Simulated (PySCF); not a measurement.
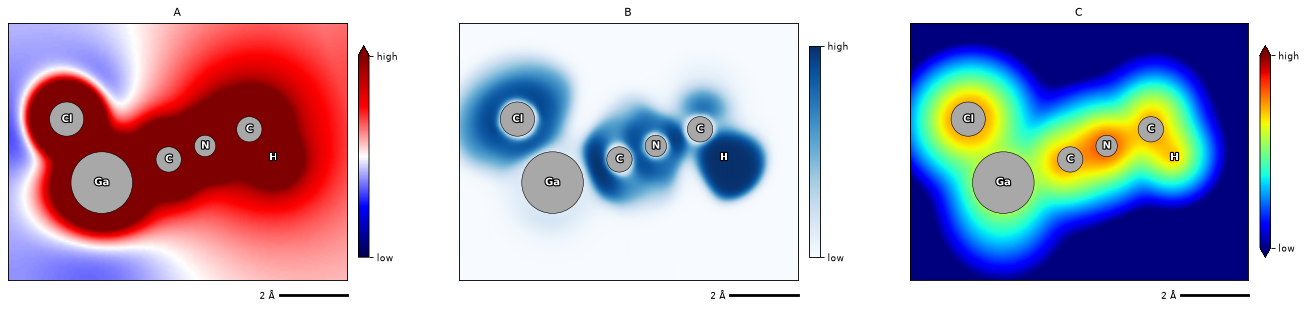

C₂H₃Cl₃GaN (SMILES C[N+]#[C-]->[Ga]([Cl])([Cl])[Cl]): 3 fields on the plane of atoms C2, Ga1 and Cl10, with unlabelled colour scales. Grey discs cover the atomic cores.

Geometry: PBE0-D3(BJ)/def2-SVP.

The calculation used CAM-B3LYP/def2-SVPD, SCF density, gas phase in PySCF 2.14.0.

Match the panels to the quantities (electron density, electron localisation function and electrostatic potential).

Answer. Panel A: electrostatic potential (strongly positive close to the atoms, with negative regions outside electron-rich atoms). Panel B: electron localisation function. Panel C: electron density. From the grid: C–N (1.16 Å): ρ is about 3.4 e/Å³ halfway; the ELF peaks at about 0.85 between the atoms; a short, multiple covalent bond. C–Ga (2.11 Å): the density is about 0.54 e/Å³ at the midpoint; the ELF peaks at about 1 in the valence shell of C, 0.7 Å from its nucleus, and is about 0.45 at the midpoint.

Timing: the TDDFT CAM-B3LYP/def2-SVPD run behind this (10 atoms in its input) needed 3 min on one thread of Intel Xeon at 2.5 GHz, with a peak memory of 1 GiB. The host was shared with other jobs.
